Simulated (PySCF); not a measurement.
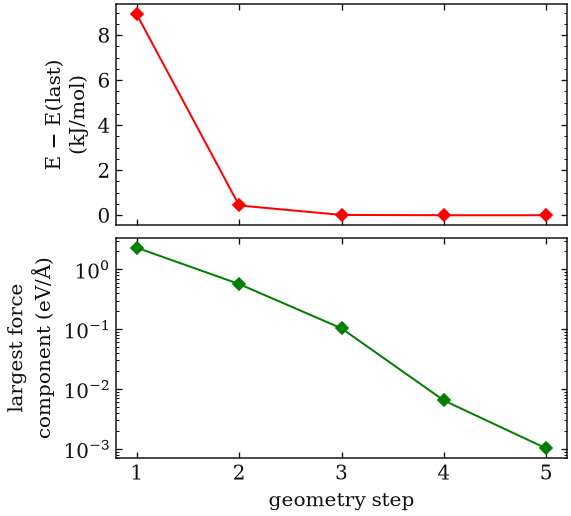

History of a geometry optimisation. The run: IrSCl molecule, by RKS-based PBE0, Ir def2-SVP with ECP60, S def2-SVP, Cl def2-SVP; non-relativistic Hamiltonian with scalar-relativistic core potentials; density fitting in PySCF 2.14.0. The start has point group C∞v, which is kept. A held symmetry can leave a saddle point.

The optimisation met its thresholds at geometry 5, counting the start as the first. The energy fell by about 8.9 kJ/mol from the first step to the last. The largest force component goes from about 2.3 eV/Å at the start to 10⁻³ eV/Å at the end.

Timing: the PySCF run behind this (3 atoms in its input) took 28 s of wall time on 4 threads (processor not recorded).
